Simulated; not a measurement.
## Slab bands of 1 layer of Li on Cu(111)

Aim: the slab bands of 1 layer of Li on Cu(111), with their weight on the outer layers.

Main program and level: unnamed code; plane-wave DFT, PBEsol, built-in PAW, in the first sound run; inputs show where later runs differ.

### 1. Starting point

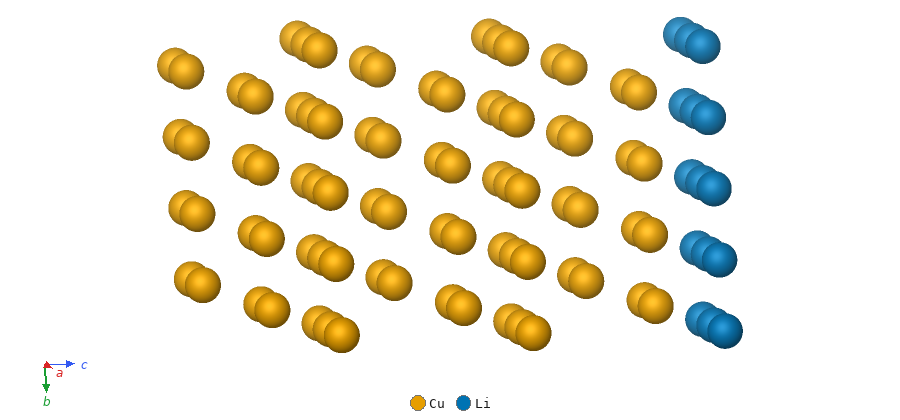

Start, viewed from the side, with the c axis across the page; copper orange, lithium blue. 2×4×1 cells are drawn. Some periodic images of atoms are drawn too.

The cell holds 9 atoms: 8 Cu and 1 Li. Its edges and angles: a = 2.553 Å, b = 2.553 Å, c = 34.674 Å, α = 90.0°, β = 90.0°, γ = 60.0°. Vacuum lies along c.

### 2. Relaxing the slab

The structure is relaxed first, because levels and dipoles at a surface follow the positions of the outer atoms.

Contents of input.yaml:

```yaml
crystal:
  lattice:
    - [2.5526554801, 0.0, 0.0]
    - [1.27632774, 2.2106644929, 0.0]
    - [0.0, 0.0, 34.6738757742]
  atoms:
    - { symbol: Cu, position: [0.3333333333, 0.3333333333, 0.2595614075] }
    - { symbol: Cu, position: [0.6666666667, 0.6666666667, 0.3196710556] }
    - { symbol: Cu, position: [0.0, 0.0, 0.3797807038] }
    - { symbol: Cu, position: [0.3333333333, 0.3333333333, 0.4398903519] }
    - { symbol: Cu, position: [0.6666666667, 0.6666666667, 0.5] }
    - { symbol: Cu, position: [0.0, 0.0, 0.5601096481] }
    - { symbol: Cu, position: [0.3333333333, 0.3333333333, 0.6202192962] }
    - { symbol: Cu, position: [0.6666666667, 0.6666666667, 0.6803289444] }
    - { symbol: Li, position: [0.0, 0.0, 0.7404385925] }
kpoints:
  mp_grid: { grid: [18, 18, 1] }
hamiltonian:
  xc: pbesol
scf:
  occupations: { method: fermi_dirac, width: 0.1 }
  convergence: { dr2_threshold: 1.0e-08 }
efield:
  axis: 3
  dipole_correction: true
  ramp_position: 0.97
  ramp_width: 0.06
relax:
  f_tol: 0.01
  max_steps: 60
  constraints: [{ sites: [2, 3, 4, 5] }]
output:
  write_potential: true
  write_density: true
  volumetric_format: npy
```

Run with:

```console
$ dft run input.yaml --threads 4 --pin off --max-ram 12288MiB --backend cpu --events-out ev --progress --plain --runs-dir out
```

Numbers of over 12 decimals in the logs are rounded to 6 here.

Output:

```text
Engine: dft, aarch64-unknown-linux-gnu
Pseudopotentials: kind: paw
Pseudopotential: Cu, paw, valence charge 19, recommended cutoff 420 eV (normal), Cu.paw
Pseudopotential: Li, paw, valence charge 3, recommended cutoff 420 eV (normal), Li.paw
Functional definition: PBEsol
  exchange = pbesol_x
  correlation = pbesol_c
Crystal: 9 atoms, lattice volume = 195.667 Å³
Basis set: ecut = 420 eV, 3901 PW (Γ), exchange–correlation on 36×36×480 points (8 copies of the dense FFT grid, shifted against one another)
Bands: 93, of which v1, the nominal top of the filled ones, is band 78 counted from 1 (77 counted from 0)
Symmetry: 6 space group operations
Space group: P3m1 (ITA 156), of the structure as read, at distance tolerance 5.8e-5 Å
k-points: 37 of 324 (time reversal used)
Non-local potential: Cu, projectors of the file, l = 0: 3, l = 1: 2, l = 2: 3, l = 3: 1
Non-local potential: Li, projectors of the file, l = 0: 3, l = 1: 2, l = 2: 1
PAW form: soft (Blöchl's): semilocal exchange-correlation on the pseudo side does not see the compensation charge
PAW frozen core: Cu, regenerated for the run's functional, and the local potential with it (the file was generated under x = pbe(κ = 0.804, μ = 0.219515), c = pbe(β = 0.066725))
PAW one-centre angular grid: Cu, 590 points (default); XC on 64 Gauss nodes
PAW one-centre angular grid: Li, 110 points (default); XC on 64 Gauss nodes
Initial density: superposition of atomic densities (neutral atoms: chi_scale 0, normalization atom), corrected by the library's trained network
Initial wavefunctions: pseudopotential atomic-orbital guess
Functional: x = pbesol(κ = 0.804, μ = 0.123457), c = pbesol(β = 0.046)
SCF iter   1: F=—  HF=-52912.206472 eV  |F-HF|=—  |Δ(HF+E_count)|=         —  Δρ=1.54e-2  dr2=4.30e-1  ethr=1.77e-3  p=0.027 e·Å  D=2.53e-2 V/Å  ΔV_dip=-0.88 eV  dr2_dipole=3.56e-2  V_vac-E_F(+/−)=3.90/4.78 eV  ⟨swp⟩=7.3  Hψ=13671  notcnv=0  defer=109
efield: sawtooth ramp at fractional position 0.9700 (set: `efield.ramp_position`, or a place that a band, a saddle search or an elastic batch's reference lends), width 0.0600; the density the first Hamiltonian is built on has a dipole p = 0.027 e·Å; the dipole correction subtracts the counter field D = 2.53e-2 V/Å, which shifts the + side's vacuum level by -0.88 eV against the − side's; the planar-averaged density in the ramp window peaks in size at 4.1e-5 e/Å³
preconditioner: auto → LDOS  [metal: Δε(μ)=0.002 eV  Ē_g=8.375 eV  σ=0.100 eV  W_gap=0.01  n_scr=28 (ndim 8)  ℏωp=25.0 eV  f_vac=0.449  D(μ)=3.28/eV (n_scr^D=18)  β→1.0]
SCF iter   2: F=—  HF=-52912.665477 eV  |F-HF|=—  |Δ(HF+E_count)|=   4.59e-1  Δρ=4.30e-2  dr2=1.97e0  ethr=2.78e-4  p=0.031 e·Å  D=2.87e-2 V/Å  ΔV_dip=-1.00 eV  dr2_dipole=1.20e-2  V_vac-E_F(+/−)=4.05/5.05 eV  ⟨swp⟩=3.0  Hψ=7766  notcnv=0  defer=169  recentre
SCF iter   3: F=—  HF=-52912.156043 eV  |F-HF|=—  |Δ(HF+E_count)|=   5.09e-1  Δρ=3.57e-3  dr2=3.17e-2  ethr=2.78e-4  p=0.027 e·Å  D=2.52e-2 V/Å  ΔV_dip=-0.87 eV  dr2_dipole=6.50e-5  V_vac-E_F(+/−)=4.00/4.88 eV  ⟨swp⟩=2.9  Hψ=7028  notcnv=0  defer=165
SCF iter   4: F=—  HF=-52912.151800 eV  |F-HF|=—  |Δ(HF+E_count)|=   4.24e-3  Δρ=1.23e-3  dr2=4.21e-3  ethr=2.05e-5  p=0.026 e·Å  D=2.44e-2 V/Å  ΔV_dip=-0.84 eV  dr2_dipole=1.36e-6  V_vac-E_F(+/−)=4.06/4.91 eV  ⟨swp⟩=2.2  Hψ=5275  notcnv=0  defer=165
SCF iter   5: F=—  HF=-52912.151637 eV  |F-HF|=—  |Δ(HF+E_count)|=   1.64e-4  Δρ=6.94e-4  dr2=1.50e-3  ethr=2.71e-6  p=0.026 e·Å  D=2.39e-2 V/Å  ΔV_dip=-0.83 eV  dr2_dipole=6.13e-4  V_vac-E_F(+/−)=4.09/4.91 eV  ⟨swp⟩=2.0  Hψ=4727  notcnv=0  defer=165
SCF iter   6: F=—  HF=-52912.151603 eV  |F-HF|=—  |Δ(HF+E_count)|=   3.37e-5  Δρ=2.72e-4  dr2=2.63e-4  ethr=9.67e-7  p=0.025 e·Å  D=2.35e-2 V/Å  ΔV_dip=-0.81 eV  dr2_dipole=9.41e-5  V_vac-E_F(+/−)=4.11/4.92 eV  ⟨swp⟩=1.6  Hψ=3744  notcnv=0  defer=165
SCF iter   7: F=—  HF=-52912.151606 eV  |F-HF|=—  |Δ(HF+E_count)|=   3.50e-6  Δρ=8.38e-5  dr2=2.98e-5  ethr=1.70e-7  p=0.025 e·Å  D=2.31e-2 V/Å  ΔV_dip=-0.80 eV  dr2_dipole=7.63e-7  V_vac-E_F(+/−)=4.13/4.92 eV  ⟨swp⟩=2.0  Hψ=4486  notcnv=0  defer=165
SCF iter   8: F=—  HF=-52912.151611 eV  |F-HF|=—  |Δ(HF+E_count)|=   4.50e-6  Δρ=9.41e-5  dr2=2.21e-5  ethr=1.92e-8  p=0.025 e·Å  D=2.28e-2 V/Å  ΔV_dip=-0.79 eV  dr2_dipole=4.09e-6  V_vac-E_F(+/−)=4.14/4.93 eV  ⟨swp⟩=2.1  Hψ=5008  notcnv=0  defer=165
SCF iter   9: F=—  HF=-52912.151627 eV  |F-HF|=—  |Δ(HF+E_count)|=   1.60e-5  Δρ=6.54e-5  dr2=8.02e-6  ethr=1.43e-8  p=0.024 e·Å  D=2.26e-2 V/Å  ΔV_dip=-0.78 eV  dr2_dipole=4.58e-7  V_vac-E_F(+/−)=4.14/4.93 eV  ⟨swp⟩=2.4  Hψ=4518  notcnv=0  defer=165
SCF iter  10: F=—  HF=-52912.151577 eV  |F-HF|=—  |Δ(HF+E_count)|=   4.99e-5  Δρ=2.58e-5  dr2=2.18e-6  ethr=5.17e-9  p=0.024 e·Å  D=2.26e-2 V/Å  ΔV_dip=-0.78 eV  dr2_dipole=6.84e-7  V_vac-E_F(+/−)=4.15/4.93 eV  ⟨swp⟩=2.0  Hψ=4855  notcnv=0  defer=165
SCF iter  11: F=—  HF=-52912.151577 eV  |F-HF|=—  |Δ(HF+E_count)|=   2.75e-8  Δρ=8.30e-6  dr2=1.88e-7  ethr=1.40e-9  p=0.024 e·Å  D=2.25e-2 V/Å  ΔV_dip=-0.78 eV  dr2_dipole=3.11e-8  V_vac-E_F(+/−)=4.15/4.93 eV  ⟨swp⟩=2.0  Hψ=4478  notcnv=0  defer=165
SCF iter  12: F=—  HF=-52912.151577 eV  |F-HF|=—  |Δ(HF+E_count)|=   8.11e-8  Δρ=3.12e-6  dr2=3.40e-8  ethr=1.22e-10  p=0.024 e·Å  D=2.25e-2 V/Å  ΔV_dip=-0.78 eV  dr2_dipole=4.05e-9  V_vac-E_F(+/−)=4.15/4.93 eV  ⟨swp⟩=2.1  Hψ=4706  notcnv=0  defer=165
SCF iter  13: F=—  HF=-52912.151577 eV  |F-HF|=—  |Δ(HF+E_count)|=   5.59e-8  Δρ=1.90e-6  dr2=1.25e-8  ethr=6.45e-12  p=0.024 e·Å  D=2.25e-2 V/Å  ΔV_dip=-0.78 eV  dr2_dipole=9.74e-10  V_vac-E_F(+/−)=4.15/4.93 eV  ⟨swp⟩=9.3  Hψ=23240  notcnv=0
SCF iter  14: F=-52912.151577 eV  HF=-52912.151577 eV  |F-HF|=5.01e-9  |Δ(HF+E_count)|=   2.05e-8  Δρ=1.25e-6  dr2=4.64e-9  ethr=6.45e-12  p=0.024 e·Å  D=2.25e-2 V/Å  ΔV_dip=-0.78 eV  dr2_dipole=1.54e-10  V_vac-E_F(+/−)=4.15/4.93 eV  ⟨swp⟩=8.4  Hψ=20613  notcnv=0
SCF 1 converged in 14 iterations: F = -52912.151577 eV  dr2 = 4.64e-9
  greatest PAW one-centre occupation: 1.000 electrons in one spin orbital (limit 2), on the Cu atom at site 0 (counted from 0), in its partial waves of l = 0
relax step   1: F+E_penalty+E_count = -52912.15157706 eV  Δ(F+E_penalty+E_count) = +0.000e0 eV  max|allowed force component| = 2.850e-1 eV/Å  Δτ_max = 0.0000 Å  (14 SCF iters, accepted)
Initial density: handed on by an earlier stage of this run
Initial wavefunctions: those handed on with the density
iter 1 solved again at ethr=3.35e-5 eV; its pass at ethr=3.10e-3 eV (dr2=5.19e-2 eV) is discarded
[...]
SCF iter  13: F=-52912.178892 eV  HF=-52912.178892 eV  |F-HF|=9.60e-9  |Δ(HF+E_count)|=   5.69e-9  Δρ=8.71e-7  dr2=1.89e-9  ethr=6.45e-12  p=0.024 e·Å  D=2.19e-2 V/Å  ΔV_dip=-0.76 eV  dr2_dipole=2.30e-10  V_vac-E_F(+/−)=4.13/4.89 eV  ⟨swp⟩=9.2  Hψ=22716  notcnv=0
SCF 3 converged in 13 iterations: F = -52912.178892 eV  dr2 = 1.89e-9
relax step   3: F+E_penalty+E_count = -52912.17889247 eV  Δ(F+E_penalty+E_count) = -9.116e-3 eV  max|allowed force component| = 1.598e-2 eV/Å  Δτ_max = 0.0788 Å  (13 SCF iters, accepted)
SCF iter   1: F=—  HF=-52912.179103 eV  |F-HF|=—  |Δ(HF+E_count)|=         —  Δρ=4.45e-4  dr2=3.49e-4  ethr=3.25e-6  p=0.024 e·Å  D=2.19e-2 V/Å  ΔV_dip=-0.76 eV  dr2_dipole=7.08e-6  V_vac-E_F(+/−)=4.13/4.89 eV  ⟨swp⟩=2.9  Hψ=6362  notcnv=0  defer=177
efield: sawtooth ramp at fractional position 0.9700 (set: `efield.ramp_position`, or a place that a band, a saddle search or an elastic batch's reference lends), width 0.0600; the density the first Hamiltonian is built on has a dipole p = 0.024 e·Å; the dipole correction subtracts the counter field D = 2.19e-2 V/Å, which shifts the + side's vacuum level by -0.76 eV against the − side's; the planar-averaged density in the ramp window peaks in size at 6.2e-6 e/Å³
preconditioner: auto → LDOS  [metal: Δε(μ)=0.019 eV  Ē_g=8.599 eV  σ=0.100 eV  W_gap=0.05  n_scr=28 (ndim 8)  ℏωp=25.0 eV  f_vac=0.455  D(μ)=3.05/eV (n_scr^D=18)  β→1.0]
SCF iter   2: F=—  HF=-52912.179050 eV  |F-HF|=—  |Δ(HF+E_count)|=   5.32e-5  Δρ=3.68e-4  dr2=3.16e-4  ethr=2.25e-7  p=0.023 e·Å  D=2.17e-2 V/Å  ΔV_dip=-0.75 eV  dr2_dipole=4.88e-6  V_vac-E_F(+/−)=4.14/4.89 eV  ⟨swp⟩=2.3  Hψ=6462  notcnv=0  defer=177
SCF iter   3: F=—  HF=-52912.179077 eV  |F-HF|=—  |Δ(HF+E_count)|=   2.67e-5  Δρ=5.05e-4  dr2=3.24e-4  ethr=2.04e-7  p=0.024 e·Å  D=2.20e-2 V/Å  ΔV_dip=-0.76 eV  dr2_dipole=1.42e-5  V_vac-E_F(+/−)=4.13/4.90 eV  ⟨swp⟩=2.2  Hψ=6014  notcnv=0  defer=177
SCF iter   4: F=—  HF=-52912.179026 eV  |F-HF|=—  |Δ(HF+E_count)|=   5.09e-5  Δρ=1.39e-4  dr2=2.71e-5  ethr=2.04e-7  p=0.024 e·Å  D=2.20e-2 V/Å  ΔV_dip=-0.76 eV  dr2_dipole=8.17e-7  V_vac-E_F(+/−)=4.13/4.90 eV  ⟨swp⟩=2.0  Hψ=4414  notcnv=0  defer=177
SCF iter   5: F=—  HF=-52912.178998 eV  |F-HF|=—  |Δ(HF+E_count)|=   2.82e-5  Δρ=7.70e-5  dr2=6.92e-6  ethr=1.75e-8  p=0.024 e·Å  D=2.19e-2 V/Å  ΔV_dip=-0.76 eV  dr2_dipole=2.09e-7  V_vac-E_F(+/−)=4.13/4.89 eV  ⟨swp⟩=2.0  Hψ=4870  notcnv=0  defer=177
SCF iter   6: F=—  HF=-52912.178951 eV  |F-HF|=—  |Δ(HF+E_count)|=   4.66e-5  Δρ=1.59e-5  dr2=3.61e-7  ethr=4.46e-9  p=0.024 e·Å  D=2.19e-2 V/Å  ΔV_dip=-0.76 eV  dr2_dipole=1.60e-8  V_vac-E_F(+/−)=4.13/4.89 eV  ⟨swp⟩=2.0  Hψ=5499  notcnv=0  defer=177
SCF iter   7: F=—  HF=-52912.178951 eV  |F-HF|=—  |Δ(HF+E_count)|=   4.42e-8  Δρ=2.45e-6  dr2=4.81e-8  ethr=2.33e-10  p=0.024 e·Å  D=2.19e-2 V/Å  ΔV_dip=-0.76 eV  dr2_dipole=3.50e-8  V_vac-E_F(+/−)=4.13/4.89 eV  ⟨swp⟩=2.1  Hψ=5134  notcnv=0  defer=177
SCF iter   8: F=—  HF=-52912.178951 eV  |F-HF|=—  |Δ(HF+E_count)|=   8.52e-8  Δρ=5.28e-6  dr2=6.54e-8  ethr=3.10e-11  p=0.024 e·Å  D=2.19e-2 V/Å  ΔV_dip=-0.76 eV  dr2_dipole=2.89e-8  V_vac-E_F(+/−)=4.13/4.89 eV  ⟨swp⟩=2.0  Hψ=5692  notcnv=0  defer=177
SCF iter   9: F=—  HF=-52912.178951 eV  |F-HF|=—  |Δ(HF+E_count)|=   8.46e-9  Δρ=2.23e-6  dr2=1.48e-8  ethr=3.10e-11  p=0.024 e·Å  D=2.19e-2 V/Å  ΔV_dip=-0.76 eV  dr2_dipole=6.70e-9  V_vac-E_F(+/−)=4.13/4.89 eV  ⟨swp⟩=2.1  Hψ=4607  notcnv=0  defer=177
SCF iter  10: F=-52912.178951 eV  HF=-52912.178951 eV  |F-HF|=8.20e-9  |Δ(HF+E_count)|=   4.35e-9  Δρ=5.27e-7  dr2=6.46e-10  ethr=6.45e-12  p=0.024 e·Å  D=2.19e-2 V/Å  ΔV_dip=-0.76 eV  dr2_dipole=5.33e-11  V_vac-E_F(+/−)=4.13/4.89 eV  ⟨swp⟩=8.9  Hψ=21617  notcnv=0
SCF 4 converged in 10 iterations: F = -52912.178951 eV  dr2 = 6.46e-10
relax step   4: F+E_penalty+E_count = -52912.17895102 eV  Δ(F+E_penalty+E_count) = -5.854e-5 eV  max|allowed force component| = 2.897e-4 eV/Å  Δτ_max = 0.0058 Å  (10 SCF iters, accepted)
NSCF: frozen V_eff on 37 k-points
the band table was solved once a step of the walk had ended and its energy, with any forces and stress, was formed, with the checks that follow a solve (17177 applications of the Hamiltonian). They found nothing against the state; the energy, forces and stress were not computed again (output.eigenvalues in the input reference)
WARN: The output density's exchange-correlation potential varies sharply where the density is thin. Do not read a vacuum level from v_tot or v_xc, or from such a field of the output density. On a cell that repeats whose density bears no net charge and no dipole along the vacuum's axis use v_es (v_loc + v_h of the components); under efield.dipole_correction with no amplitude use v_es + v_field, which holds any externa [...]
SCF converged after 10 iterations
Free energy (F): -52912.178951 eV
Harris-Foulkes:  -52912.178951 eV  (|F-HF|=8.20e-9)
Internal energy: -52912.079677 eV  (E = F + TS)
E sigma→0 (E₀):  -52912.129314 eV
Entropy (-TS):   -0.099274 eV (-11.030 meV/atom)
Fermi energy:    6.233708 eV
Dipole field:    D = 0.021914 V/Å  (p = 0.023697 e·Å, saw-weighted, corrected)
Work function:   Φ+ = 4.1341 eV   Φ− = 4.8940 eV
Levels:          The Fermi level and band energies are counted from a zero that moves with the ramp; work functions are not
--- Per-component energies (eV) ---
  E_band       = -4541.354758
  E_kinetic    = 2424.292381
  E_local      = -623855.187702  (includes V_loc(G=0)·N_el)
  E_nonlocal   = 3099.417547
  E_hartree    = 309165.246369
  E_xc         = -722.199959
  E_vxc        = -936.048464  (∫ρ·V_xc dr)
  E_paw        = -13030.386986  (= ΣΔE_a)
  E_vpaw       = -3607.236558  (= ΣTr[D̂ρ^β])
  E_aug_tail   = 0.002012  (compensation charges beyond the density's cutoff)
  E_efield     = 0.000260  (sawtooth field / dipole correction)
  E_vefield    = 2.912120  (∫n·V_field dr)
  E_ewald      = 270005.086783
  E_core_change = 1.649618  (= ΣΔE_core)
  E_smearing   = -0.099274  (= −TS)
  E_closure    = 0.000000  (closes the sum)
  Σ components = -52912.178951   (vs F -52912.178951, Δ=0.00e0)
--- Forces (eV/Å), atoms counted from 1 ---
  atom   1  Cu     0.00000000    -0.00000000     0.00028966
  atom   2  Cu     0.00000000    -0.00000000     0.00017408
  atom   3  Cu     0.00000000    -0.00000000     0.20996703
  atom   4  Cu    -0.00000000     0.00000000     0.00230599
  atom   5  Cu    -0.00000000     0.00000000    -0.01136296
  atom   6  Cu    -0.00000000     0.00000000    -0.20141683
  atom   7  Cu     0.00000000     0.00000000    -0.00016937
  atom   8  Cu    -0.00000000    -0.00000000     0.00028396
  atom   9  Li    -0.00000000     0.00000000    -0.00007154
  max |Σ_I F_I| component: 2.51e-8 eV/Å
--- Band table (eV; the first three rows and the last of 37) ---
  k-point 0: bands = [... 74 lower, 4.3926, 4.3926, 4.4766, 4.5433, 4.5433, 4.6452, 4.6452, 5.5268, ... 11 higher]
  k-point 1: bands = [... 74 lower, 4.3052, 4.3954, 4.4599, 4.5461, 4.6170, 4.6474, 5.0121, 5.7032, ... 11 higher]
  k-point 2: bands = [... 74 lower, 4.2927, 4.4025, 4.5534, 4.5663, 4.6536, 4.9633, 5.4847, 6.1766, ... 11 higher]
  k-point 36: bands = [... 74 lower, 9.1070, 9.4672, 9.4679, 9.4900, 9.6085, 9.6172, 9.6678, 9.8733, ... 11 higher]
--- Relaxed structure (4 steps of the walk, 4 accepted, 0 SCFs on fresh bases) ---
  F+E_penalty+E_count = -52912.17895102 eV   max|allowed force component| = 2.897e-4 eV/Å
  atoms:
    - { symbol: Cu, position: [0.333333, 0.333333, 0.263226] }
    - { symbol: Cu, position: [0.666667, 0.666667, 0.321305] }
    - { symbol: Cu, position: [0.0, 0.0, 0.379781] }
    - { symbol: Cu, position: [0.333333, 0.333333, 0.4398903519] }
    - { symbol: Cu, position: [0.666667, 0.666667, 0.5] }
    - { symbol: Cu, position: [0.0, 0.0, 0.560110] }
    - { symbol: Cu, position: [0.333333, 0.333333, 0.618713] }
    - { symbol: Cu, position: [0.666667, 0.666667, 0.677837] }
    - { symbol: Li, position: [-3.174274373652693e-18, 1.5871371868263685e-18, 0.737281] }
```

The job ended after 1.8 min (4 threads of Arm Neoverse V1, shared host; peak memory 0.94 GiB; 7 min of CPU time).

Relaxation path:

```
step  energy less that of the first step (eV)  largest force component (eV/Å)
   1                                   0.0000                          0.2850
   2                                  -0.0182                          0.1777
   3                                  -0.0273                          0.0160
   4                                  -0.0274                          0.0003
```

Forces are held to the 6 operations that the run works with; a distortion that breaks them can't arise in this run.

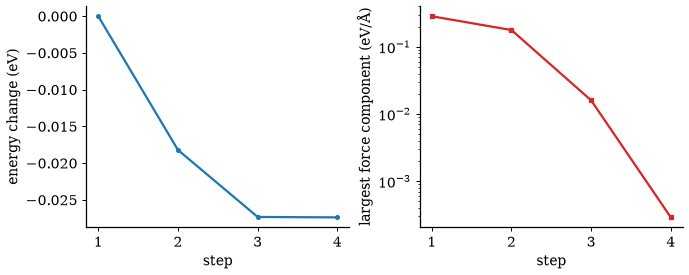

Energy and largest force along the relaxation.

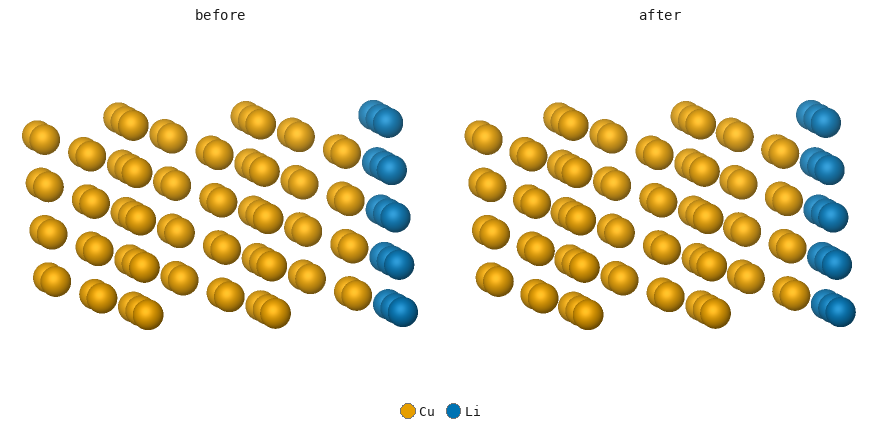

Before and after, at one scale.

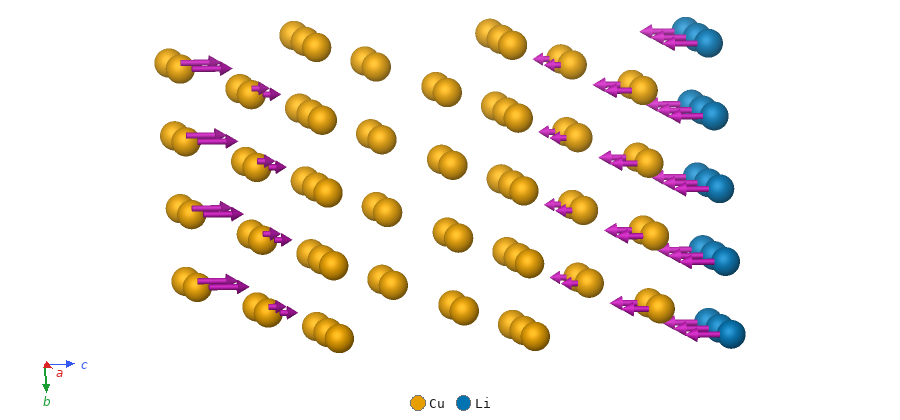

Displacements in the relaxation, exaggerated; the longest in the cell stands for 0.13 Å. 2×4×1 cells are drawn. Some periodic images of atoms are drawn too.

The atoms that moved most (Å):

```
atom     dx     dy      dz  length
 Cu1  0.000  0.000   0.127   0.127
 Li9  0.000  0.000  -0.109   0.109
 Cu8  0.000  0.000  -0.086   0.086
 Cu2  0.000  0.000   0.057   0.057
 Cu7  0.000  0.000  -0.052   0.052
```

Numbers from this step:

```yaml
energy_at_zero_smearing: -52912.1293 eV
work_function_upper_face: 4.134 eV
work_function_lower_face: 4.894 eV
dipole_along_the_normal: 0.02370 e·Å
step_between_the_vacuum_levels: -0.7598 eV
```

The relaxation took 4 steps and lowered the energy by 0.027 eV; the largest force on the free atoms ends at 2.9e-4 eV/Å.

The work function of the upper face is 4.13 eV.

(Continued in part 2 of 3.)

[Logs are printed without paths, hosts, clocks, repeated set-up lines and the standing remarks that a program may print on its own settings, such as how far it seeks lower states.]

[Hosts, paths, dates, database ids (printed as entryN), source tags and the programs' standing remarks are cut or masked in the printed files.]

[Maps of the electrostatic potential energy from the program leave out the sawtooth potential of an applied field or a dipole correction, so their vacuum need not be flat; planar profiles and work functions include it.]
